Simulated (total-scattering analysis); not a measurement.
# Who sits next to whom in amorphous CdTe?

Amorphous CdTe at 300 K, in a periodic box of 600 atoms; classical molecular dynamics, Stillinger-Weber Cd-Te potential (Wang, Stroud and Markworth, Phys. Rev. B 40, 3129 (1989)). The density is 5.57 g/cm³. All curves are averages over 8.4 ps. How it was made: 600 atoms placed at random at 5.6 g/cm³, melted at 2500 K for 8 ps, cooled at 100 K/ps. So fast a quench leaves no time for crystals.

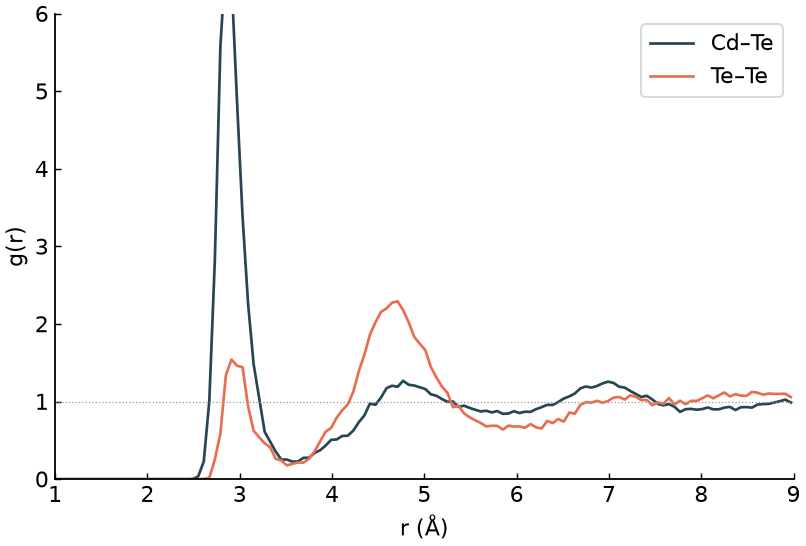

The first peak of Cd–Te runs out of the frame, up to g = 6.7. Cd–Cd is left out.

## Questions

1. How far apart are the nearest Cd–Te neighbours?
2. Up to what distance does the first shell of Te around Cd reach?
3. Each Cd has 3.45 Te neighbours in that shell. The sample holds 50.0 % Cd and 50.0 % Te atoms. How many Cd surround each Te?

## Answers

1. 2.86 Å, where the Cd–Te curve has its first maximum (its top lies above the frame).
2. To the first minimum, 3.60 Å.
3. 3.45 × 50.0/50.0 = 3.45, since both counts are of the same pairs.

Unless a measurement is named, the values are calculated.

The run (LAMMPS, dynamics of 70169 steps in all, CdTe, 600 atoms) took 85 s on 1 thread of Arm Neoverse V2, shared host.
